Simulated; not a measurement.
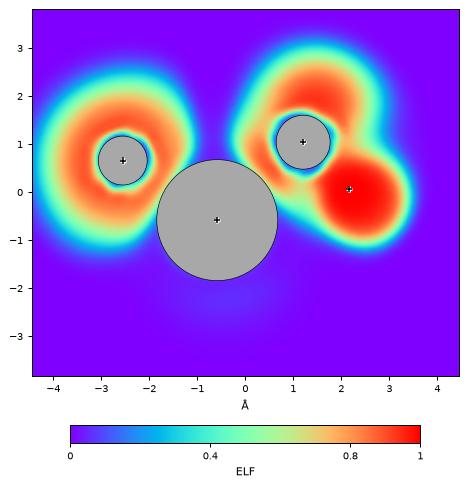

The ELF on a plane through atoms (crosses mark nuclei in the plane; grey discs cover the cores).

Method: isolated molecule in a Gaussian basis; Kohn-Sham density functional theory, functional PBE0.

Candidates:
A. Cl3HHfS
B. C2H6MoS2
C. C2H5F2InO

### Which candidate gave the map?

Candidate A: Cl3HHfS on the plane of atoms Hf4, S5 and H6, which holds Cl, Hf, S and H. Hf–Cl (2.33 Å): the ELF peaks at about 0.85 in the valence shell of Cl, 0.8 Å from its nucleus, and is about 0.35 at the midpoint. Hf–S (2.42 Å): the ELF peaks at about 0.90 in the valence shell of S, 0.9 Å from its nucleus, and is about 0.50 at the midpoint.

Cost: 3 timed runs behind this (inputs of 6 to 11 atoms) needed 7.8 to 16 s of wall time each, on 2 threads of Arm Neoverse V1 or Arm Neoverse V2. The hosts were shared, so the times are rough. The program was a development build.
